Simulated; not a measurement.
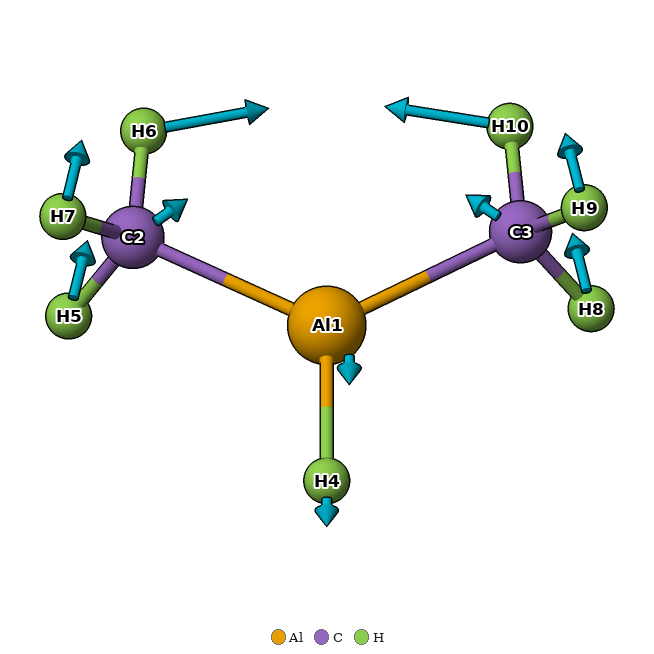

The arrows show one normal mode. Harmonic vibrations computed with RKS PBE0-D4/def2-TZVP at a stationary point of the same level.

Estimate its harmonic wavenumber.

Answer. 176 cm⁻¹; it is mode 3 of 24 counted from the lowest.

Timing: the PBE0-D4/def2-TZVP vibrational analysis behind this (10 atoms in its input) took 24 s on 8 threads of Arm Neoverse V2. The host was shared, and the program was a development build.
